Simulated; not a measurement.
# Run report: Nb3B2, single-point calculation

Nb3B2 (P-3m1, 5 atoms in the cell), computed with DFT PBE, scalar-relativistic, plane waves, PAW, no spin polarisation.

The structure was built on a prototype by a generator; it need not be a known phase. It belongs to a series of runs on one base structure; here: A-type sesquioxide type (P-3m1, No. 164). Figures and captions count atoms from 1; the log counts them from 0 in places.

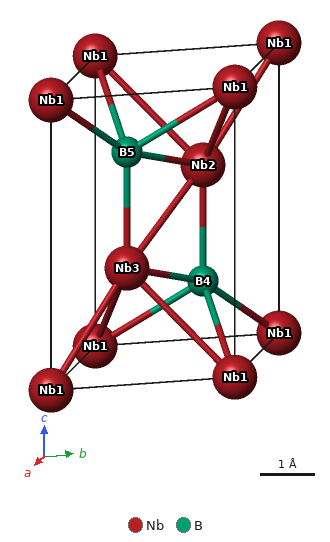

**Figure 1.** The input geometry (ball-and-stick view of the cell of the calculation, seen slightly off an axis; atoms are numbered from 1 in the order of the input). Near neighbours in the crystal (not all of them lie inside the picture): Nb has 6 B at 2.50 Å and 6 Nb at 2.89 Å; Nb has 4 B at 2.18 to 2.25 Å and 6 Nb at 2.65 to 2.89 Å; B has 7 Nb at 2.18 to 2.50 Å.

## Input
```yaml
crystal:
  lattice:
    - [3.6152761299, 0.0, 0.0]
    - [-1.807638065, 3.1309209702, 0.0]
    - [0.0, 0.0, 5.6247824052]
  atoms:
    - { symbol: Nb, position: [0.0, 0.0, 0.0] }
    - { symbol: Nb, position: [0.3333333333, 0.6666666667, 0.645] }
    - { symbol: Nb, position: [0.6666666667, 0.3333333333, 0.355] }
    - { symbol: B, position: [0.3333333333, 0.6666666667, 0.245] }
    - { symbol: B, position: [0.6666666667, 0.3333333333, 0.755] }
basis:
  ecutwfc: 420
kpoints:
  mp_grid: { grid: [6, 6, 4] }
hamiltonian:
  xc: pbe
scf:
  occupations: { method: gaussian, width: 0.1 }
  lower_state_search: "off"
output:
  forces: true
  stress: true
  eigenvalues: true
```

Launch command:
```bash
dft run input.yaml --threads 1 --pin off --max-ram 2560MiB --backend cpu --events-out ev --progress --plain --runs-dir out
```

## Log
```
Engine: dft, aarch64-unknown-linux-gnu
Pseudopotentials: kind: paw
Pseudopotential: Nb, paw, valence charge 13, recommended cutoff 420 eV (normal), Nb.paw
Pseudopotential: B, paw, valence charge 3, recommended cutoff 420 eV (normal), B.paw
Functional definition: PBE
  parameter kappa = 0.804
  parameter beta = 0.06672455060314922
  exchange = pbe_x(kappa = kappa, mu = beta*pi^2/3)
  correlation = pbe_c(beta = beta)
Crystal: 5 atoms, lattice volume = 63.668 Å³
Basis set: ecut = 420 eV, 1243 PW (Γ), exchange–correlation on 50×50×80 points (8 copies of the dense FFT grid, shifted against one another)
Bands: 28, of which v1, the nominal top of the filled ones, is band 23 counted from 1 (22 counted from 0)
Symmetry: 12 space group operations
Space group: P-3m1 (ITA 164), of the structure as read, at distance tolerance 4.0e-5 Å
k-points: 24 of 144
Non-local potential: Nb, projectors of the file, l = 0: 3, l = 1: 2, l = 2: 2, l = 3: 1
Non-local potential: B, projectors of the file, l = 0: 2, l = 1: 2, l = 2: 1
PAW form: soft (Blöchl's): semilocal exchange-correlation on the pseudo side does not see the compensation charge
PAW one-centre angular grid: Nb, 590 points (default); XC on 64 Gauss nodes
PAW one-centre angular grid: B, 110 points (default); XC on 64 Gauss nodes
Initial density: superposition of atomic densities (neutral atoms: chi_scale 0, normalization atom), corrected by the library's trained network
Initial wavefunctions: pseudopotential atomic-orbital guess
Functional: x = pbe(κ = 0.804, μ = 0.2195149727645171), c = pbe(β = 0.06672455060314922)
SCF iter   1: F=—  HF=-13968.380988 eV  |F-HF|=—  |Δ(HF+E_count)|=         —  Δρ=6.06e-3  dr2=2.01e-2  ethr=1.77e-3  ⟨swp⟩=5.1  Hψ=2768  notcnv=0
preconditioner: auto → Resta (q_TF=auto, 2.575 Å⁻¹)  ε∞=17.2  [insulator: Δε(μ)=0.119 eV  Ē_g=5.305 eV  σ=0.100 eV  W_gap=0.59  n_scr=22 (ndim 8)  ℏωp=21.3 eV  f_vac=0.000  D(μ)=2.41/eV (n_scr^D=22)  ε∞_Penn≈17.2]
SCF iter   2: F=—  HF=-13968.377520 eV  |F-HF|=—  |Δ(HF+E_count)|=   3.47e-3  Δρ=3.21e-3  dr2=4.65e-3  ethr=4.46e-5  ⟨swp⟩=1.0  Hψ=864  notcnv=0
SCF iter   3: F=—  HF=-13968.377081 eV  |F-HF|=—  |Δ(HF+E_count)|=   4.39e-4  Δρ=5.05e-4  dr2=8.86e-5  ethr=1.03e-5  ⟨swp⟩=2.0  Hψ=892  notcnv=0
SCF iter   4: F=—  HF=-13968.377094 eV  |F-HF|=—  |Δ(HF+E_count)|=   1.32e-5  Δρ=6.85e-5  dr2=2.75e-6  ethr=1.97e-7  ⟨swp⟩=2.3  Hψ=848  notcnv=0
iter 5 did not close the SCF: its close was put off for the readings that it lacked (scf_convergence_deferred on its scf_iter line)
SCF iter   5: F=-13968.377094 eV  HF=-13968.377094 eV  |F-HF|=1.34e-8  |Δ(HF+E_count)|=   1.49e-7  Δρ=1.08e-5  dr2=7.46e-8  ethr=6.12e-9  ⟨swp⟩=2.0  Hψ=889  notcnv=0
SCF iter   6: F=-13968.377094 eV  HF=-13968.377094 eV  |F-HF|=7.91e-10  |Δ(HF+E_count)|=   1.99e-9  Δρ=2.35e-6  dr2=3.57e-9  ethr=1.66e-10  ⟨swp⟩=5.5  Hψ=2529  notcnv=0
SCF 1 converged in 6 iterations: F = -13968.377094 eV  dr2 = 3.57e-9
  greatest PAW one-centre occupation: 0.998 electrons in one spin orbital (limit 2), on the Nb atom at site 2 (counted from 0), in its partial waves of l = 0
```

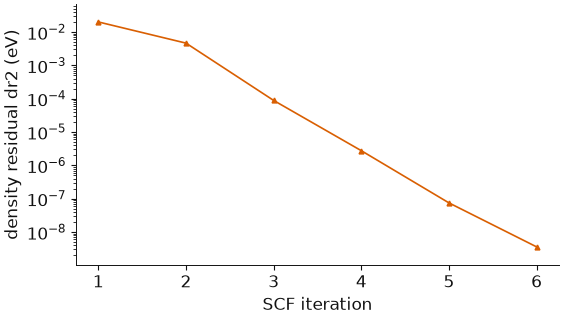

**Figure 2.** Convergence of the self-consistent field: density residual dr2 against the SCF iteration. The residual falls at every step.

```
SCF converged after 6 iterations
Free energy (F): -13968.377094 eV
Harris-Foulkes:  -13968.377094 eV  (|F-HF|=7.91e-10)
Internal energy: -13968.364792 eV  (E = F + TS)
E sigma→0 (E₀):  -13968.370943 eV
Entropy (-TS):   -0.012302 eV (-2.460 meV/atom)
Fermi energy:    17.423038 eV
--- Per-component energies (eV) ---
  E_band       = -159.494880
  E_kinetic    = 1299.765847
  E_local      = -2234.074870  (includes V_loc(G=0)·N_el)
  E_nonlocal   = 383.475081
  E_hartree    = 722.439000
  E_xc         = -597.654098
  E_vxc        = -724.158785  (∫ρ·V_xc dr)
  E_paw        = -9378.289203  (= ΣΔE_a)
  E_vpaw       = -329.380268  (= ΣTr[D̂ρ^β])
  E_aug_tail   = 0.000016  (compensation charges beyond the density's cutoff)
  E_ewald      = -4164.026565
  E_smearing   = -0.012302  (= −TS)
  E_closure    = 0.000000  (closes the sum)
  Σ components = -13968.377094   (vs F -13968.377094, Δ=0.00e0)
--- Forces (eV/Å), atoms counted from 1 ---
  atom   1  Nb     0.00000000    -0.00000000     0.00000000
  atom   2  Nb    -0.00000000    -0.00000000     2.12854177
  atom   3  Nb     0.00000000     0.00000000    -2.12854177
  atom   4  B     -0.00000000    -0.00000000    -2.71801143
  atom   5  B      0.00000000     0.00000000     2.71801143
  max |Σ_I F_I| component: 4.44e-16 eV/Å
--- Stress (GPa, compression-positive) ---
       22.506725       0.000000       0.000000
        0.000000      22.506725      -0.000000
        0.000000      -0.000000      39.668990
  P = ⅓ Tr σ = 28.2275 GPa (282.275 kbar)
--- Band table (eV; the first three rows and the last of 24) ---
  k-point 0: bands = ["-37.3305", "-36.8090", "-36.4469", "-13.5820", "-13.3564", "-13.3564", "-13.2796", "-13.1433", "-13.1433", "-12.4969", "-12.4969", "-12.3551", "8.2914", "10.3635", "13.0482", "13.8715", "13.8715", "13.8803", "13.8803", "15.2579", "15.2579", "16.3148", "18.8472", "19.7582", "19.7582", "20.7562", "20.7562", "20.8705"]
  k-point 1: bands = ["-37.3264", "-36.8196", "-36.4403", "-13.6669", "-13.3837", "-13.3837", "-13.1257", "-13.1004", "-13.1004", "-12.5130", "-12.5130", "-12.4278", "8.6366", "10.2052", "12.3694", "13.2654", "13.2654", "14.4969", "14.4969", "15.8924", "15.8924", "16.9814", "18.3484", "18.3484", "18.6323", "19.7793", "19.7793", "20.4156"]
  k-point 2: bands = ["-37.3221", "-36.8301", "-36.4341", "-13.7216", "-13.4048", "-13.4048", "-13.0623", "-13.0623", "-12.9738", "-12.5305", "-12.5305", "-12.5290", "9.3623", "9.6495", "11.8284", "13.0226", "13.0226", "14.8879", "14.8879", "16.6515", "16.6515", "17.6155", "17.6155", "17.8907", "18.2163", "18.6710", "18.6710", "19.5369"]
  k-point 23: bands = ["-37.2969", "-36.6243", "-36.6243", "-13.7764", "-13.7614", "-13.7614", "-13.1379", "-13.1379", "-13.0539", "-12.4911", "-12.3766", "-12.3766", "10.8865", "10.8865", "13.9167", "13.9167", "14.0266", "15.0635", "15.2470", "15.2470", "15.8595", "16.8326", "16.8326", "17.6488", "18.3989", "20.7118", "20.7716", "20.7716"]
```

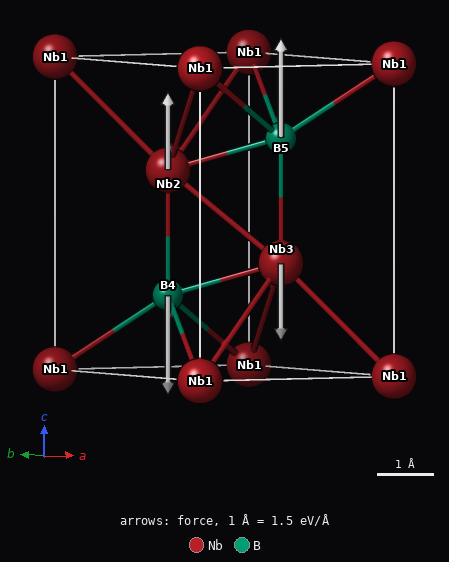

**Figure 3.** Forces on the atoms as white arrows (ball-and-stick view of the cell of the calculation, seen at an oblique angle; atoms are numbered from 1 in the order of the input). The largest act on B4, B5 (2.72 eV/Å); Nb2, Nb3 (2.13 eV/Å). The geometry is not a stationary point of this energy.

## Summary

- outcome: converged
- space group (tolerance 0.01 Å): P-3m1 (164)
- electrons treated: 45
- free energy: −13968.3771 eV
- Fermi energy: 17.423 eV
- gap on the k-point mesh: none (metallic)
- pressure: 28.23 GPa
- largest force (length of the vector): 2.718 eV/Å
- hardware: 1 thread of Arm Neoverse V1, 24 GiB of memory available, shared host
- wall time: 2.5 s
- peak memory: 0.32 GiB
